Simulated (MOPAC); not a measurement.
# SbBr3 (SMILES [Br][Sb]([Br])[Br]) at PM6 (COSMO benzene)

What is the vertical singlet–triplet gap of SbBr3 at PM6 (COSMO benzene)? Input form: an ASE script.

The results are computed with MOPAC 23.2.5.

8 further runs of the same task are left out: 3 that didn't finish, 5 set aside as unsound or not needed.

## Step 1: The molecule

SbBr3 has 4 atoms, charge 0, and is taken as a singlet. As SMILES, `[Br][Sb]([Br])[Br]`. The shape comes from GFN2-xTB, which is rough for such elements, and wasn't checked as a minimum.

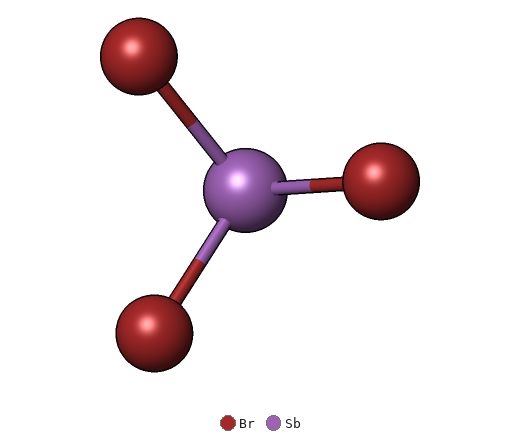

The structure, seen from a chosen angle (bromine red, antimony purple).

## Step 2: Energy and forces at PM6 (COSMO benzene)

Input file mol.xyz:

```xyz
4

Br     0.928150     0.591710     1.919970
Sb    -0.919520    -0.145850     0.321240
Br     0.411850    -2.034690    -0.763120
Br    -0.420470     1.588820    -1.478090
```

Input file job.py:

```python
from ase.calculators.mopac import MOPAC
from ase.io import read

mol = read("mol.xyz")
calc = MOPAC(label="job", method="PM6", task="1SCF GRADIENTS EPS=2.27 AUX(PRECISION=9) THREADS=1")
mol.calc = calc
epot = mol.get_potential_energy()
print("E =", round(epot, 6), "eV")
print("forces (eV/A):")
for sym, f in zip(mol.get_chemical_symbols(), mol.get_forces()):
    print(f"{sym:2s} {f[0]:10.5f} {f[1]:10.5f} {f[2]:10.5f}")
print("dipole (e A):", mol.get_dipole_moment().round(4))
homo, lumo = calc.get_homo_lumo_levels()
print(f"HOMO {homo:.3f} eV, LUMO {lumo:.3f} eV, gap {lumo - homo:.3f} eV")
```

Launch:

```
$ export ASE_MOPAC_COMMAND="mopac PREFIX.mop > /dev/null 2>&1"
$ python job.py
```

The program printed:

```text
E = -1.797286 eV
forces (eV/A):
Br   -0.44941   -0.15036   -0.26036
Sb    0.99218    0.13952   -0.33349
Br   -0.35270    0.33724    0.23749
Br   -0.19006   -0.32641    0.35636
dipole (e A): [-0.4845 -0.0741  0.1657]
HOMO -10.250 eV, LUMO -1.477 eV, gap 8.773 eV
```

The calculator wrote job.mop:

```
PM6 1SCF GRADIENTS EPS=2.27 AUX(PRECISION=9) THREADS=1 DISP RELSCF=0.0001 
Title: ASE calculation

 Br 0.92815 1 0.59171 1 1.91997 1
 Sb -0.91952 1 -0.14585 1 0.32124 1
 Br 0.41185 1 -2.03469 1 -0.76312 1
 Br -0.42047 1 1.58882 1 -1.47809 1
```

Run time: 0.87 s. Hardware: 1 thread of Arm Neoverse N1, shared host.

## Step 3: The triplet, same level

mol.xyz is that of step 2.

Input file calc.py:

```python
from ase.calculators.mopac import MOPAC
from ase.io import read

atoms = read("mol.xyz")
calc = MOPAC(label="job", method="PM6", task="1SCF GRADIENTS EPS=2.27 AUX(PRECISION=6) THREADS=1 UHF TRIPLET")
atoms.calc = calc
epot = atoms.get_potential_energy()
print("energy / eV: %.6f" % epot)
print("dipole (e A):", atoms.get_dipole_moment().round(4))
```

Launch:

```
$ export ASE_MOPAC_COMMAND="mopac PREFIX.mop > /dev/null 2>&1"
$ python calc.py
```

The program printed:

```text
energy / eV: 0.204723
dipole (e A): [-1.27   -0.2842  0.0173]
```

The calculator wrote job.mop:

```
PM6 1SCF GRADIENTS EPS=2.27 AUX(PRECISION=6) THREADS=1 UHF TRIPLET DISP RELSCF=0.0001 
Title: ASE calculation

 Br 0.92815 1 0.59171 1 1.91997 1
 Sb -0.91952 1 -0.14585 1 0.32124 1
 Br 0.41185 1 -2.03469 1 -0.76312 1
 Br -0.42047 1 1.58882 1 -1.47809 1
```

It took 1.4 s on 1 thread of Arm Neoverse N1, shared host.

## Step 4: What came out

Level: PM6 (COSMO benzene).

| quantity | value |
| --- | --- |
| singlet: total energy | -29.85581 Eh |
| singlet: dipole moment | 2.49 D |
| singlet: HOMO energy | -10.25 eV |
| singlet: LUMO energy | -1.48 eV |
| singlet: HOMO–LUMO gap | 8.77 eV |
| singlet: heat of formation at this unrelaxed shape | -41.4 kcal/mol |
| singlet: largest force on an atom | 1.056 eV/Å |
| triplet: total energy | -29.78224 Eh |
| triplet: dipole moment | 6.25 D |
| triplet: HOMO energy (over α and β) | -8.45 eV |
| triplet: heat of formation at this unrelaxed shape | 4.7 kcal/mol |
| triplet: ⟨S²⟩ | 2.006 |
| triplet: largest force on an atom | 1.713 eV/Å |
| vertical energy of the triplet above the singlet | 2.002 eV |

What this shows: At this shape the triplet lies 2.00 eV (193 kJ/mol) above the singlet. The largest force (singlet) is 1.06 eV/Å: the shape isn't a stationary point for this species at this level.
